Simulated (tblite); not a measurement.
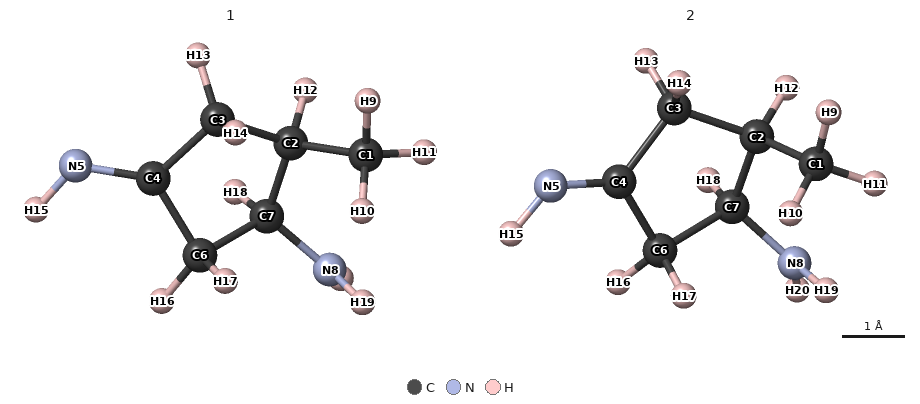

Two geometries of C6H12N2 (charge +1, multiplicity 2), drawn at one scale. One is the start of a relaxation, the other its converged end. Style: ball-and-stick. Shown from a free direction.

Theory: tblite 0.8.0, GFN2-xTB geometry optimisation, gas phase. 

Which of the two is the end point?

Answer. Structure 2 is the relaxed one. The largest move after the best rigid fit is that of H15, 1.19 Å. By element the largest moves are H 1.19 Å, N 0.86 Å, C 0.37 Å. Some distances before and after: C2–C7 1.487 → 1.555 Å, C6–C7 1.515 → 1.561 Å, C4–N5 1.280 → 1.237 Å, C1–H9 1.121 → 1.087 Å. Bond angles that change, for instance: H13–C3–H14 113.8° → 107.3°, C4–N5–H15 121.6° → 127.8°, C2–C3–H14 107.1° → 113.2°. Over 118 geometry steps the energy falls by 59.0 kJ/mol. Cost: 0.86 s on 1 thread of Arm Neoverse V1, on a shared host.
